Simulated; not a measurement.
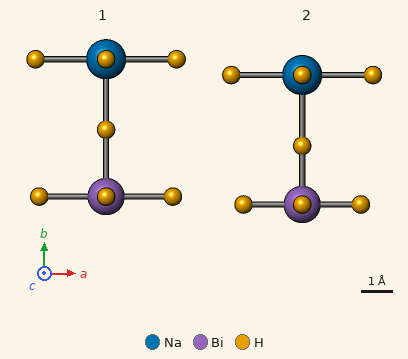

Two geometries of solid NaBiH$_{6}$ (a generated structure, set up in Fm-3m) (coarse preliminary run), drawn at one scale. One is the start of a relaxation, the other its converged end. A ball-and-stick model of the atoms within 4.2 Å of the atom that moves most (axes of the conventional cell (4 times the calculation's cell)), seen along the c axis. Lengths and directions refer to the drawn axes.

All numbers below come from DFT PBE, scalar-relativistic, plane waves, PAW. (plane-wave cutoff 420 eV; k-point mesh 4 × 4 × 4; occupations gaussian; smearing width 0.1 eV; no spin polarisation; cell and atoms relaxed; force threshold 0.04 eV/Å; at most 70 steps)

### Which of the two is the end point?

Structure 2 is the relaxed one. After 4 accepted moves (5 points after the start) the energy has fallen by 1.255 eV per cell of the calculation. The largest force component goes from 1.2 to 0.0021 eV/Å. The pressure goes from −4.97 to −0.05 GPa. At 1 point the geometry stayed and the basis and grid were re-selected for the new cell (energy shift of 9.7 meV per cell of the calculation at most each time). The largest moves relative to the cell, 0.14 Å, are those of H atoms. Bi and Na stay in place. The drawn cell changes as follows: a = b = c 8.920 → 8.406 Å (−5.8 %); the volume changes by −16.3 %. Some distances before and after: Bi–H 2.170 → 1.904 Å, H–Na 2.290 → 2.299 Å. The space group stays Fm-3m (No. 225). Cost: 18 s on 1 thread of Intel(R) Xeon(R) Platinum 8259CL CPU @ 2.50GHz (Skylake/Cascade Lake), with other jobs on the host, peak memory 0.48 GiB.
